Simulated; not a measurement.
## C$_{2}$H$_{8}$GaN: single-point calculation

System: C$_{2}$H$_{8}$GaN.
Method: RKS M06-2X/def2-SVP.

The geometry comes from this level: B3LYP-D4/def2-SVP.

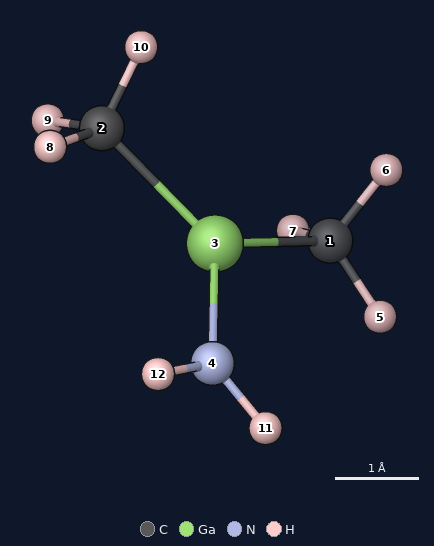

*The structure as given in the input (ball-and-stick view, seen at a tilt; atoms are numbered from 1 in the order of the input). Sticks mark near contacts.*

Bond lengths as drawn: C–Ga 1.98 Å, C–H 1.10 Å, Ga–N 1.83 Å and H–N 1.01 Å.

Input file
```yaml
crystal:
  periodic: [false, false, false]
  atoms:
    - {symbol: C, position_ang: [1.905166, -0.231588, -0.010459]}
    - {symbol: C, position_ang: [-1.142773, 1.541704, 0.002903]}
    - {symbol: Ga, position_ang: [-0.071444, -0.122940, -0.000065]}
    - {symbol: N, position_ang: [-0.990935, -1.703112, 0.008793]}
    - {symbol: H, position_ang: [2.259341, -1.272549, -0.069175]}
    - {symbol: H, position_ang: [2.318670, 0.222827, 0.905644]}
    - {symbol: H, position_ang: [2.320664, 0.326063, -0.866210]}
    - {symbol: H, position_ang: [-2.222757, 1.335617, 0.065754]}
    - {symbol: H, position_ang: [-0.954245, 2.120251, -0.917323]}
    - {symbol: H, position_ang: [-0.860981, 2.183768, 0.854185]}
    - {symbol: H, position_ang: [-0.557896, -2.620883, 0.001694]}
    - {symbol: H, position_ang: [-2.002820, -1.779159, 0.024247]}
basis:
  gaussian: {orbitals: def2-SVP}
hamiltonian: {xc: {name: M06-2X}}
scf: {lower_state_search: full}
```

Run on 2 threads of Arm Neoverse V1, 23 GiB of memory available, shared host.

Launch command:
```bash
dft run in.yaml --threads 2 --pin off --events-out ev --progress --plain --max-ram 4352MiB
```

Log
```
Error: YAML parse error: error: line 18 column 19: hamiltonian.xc: no functional is named "M06-2X"; the names, which are not case-sensitive, are SVWN5, SPW92, PBE, PBE0, PBEsol, revPBE, revPBE0, RPBE, rPW86-PBE, HSE06, wPBEh, LC-wPBE, HISS, HF, BLYP, B3LYP, B3LYP5, BHLYP, CAM-B3LYP, r2SCAN, r2SCANh, r2SCAN0, r2SCAN50, B97, wB97, wB97X, wB97X-V, B97M-V, wB97M-V, B2PLYP, B2GP-PLYP, PBE0-DH, PBE-QIDH
  --> <input>:18:19
   |
16 | basis:
17 |   gaussian: {orbitals: def2-SVP}
18 | hamiltonian: {xc: {name: M06-2X}}
   |                   ^ hamiltonian.xc: no functional is named "M06-2X"; the names, which are not case-sensitive, are SVWN5, SPW92, PBE, PBE0, PBEsol, revPBE, revPBE0, RPBE, rPW86-PBE, HSE06, wPBEh, LC-wPBE, HISS, HF, BLYP, B3LYP, B3LYP5, BHLYP, CAM-B3LYP, r2SCAN, r2SCANh, r2SCAN0, r2SCAN50, B97, wB97, wB97X, wB97X-V, B97M-V, wB97M-V, B2PLYP, B2GP-PLYP, PBE0-DH, PBE-QIDH
19 | scf: {lower_state_search: full}
   |
```

Outcome

```csv
quantity,value
outcome,refused by the program
```

Diagnosis

A setting was made wrong on purpose: method. The program refused the input: “YAML parse error: error: line 18 column 19: hamiltonian.xc: no functional is named "M06-2X" …”

Cost: the run behind this (12 atoms in its input) lasted 0.05 s of wall time on 2 threads of Arm Neoverse V1. The machine was shared, so the time is rough. The program was a development build.
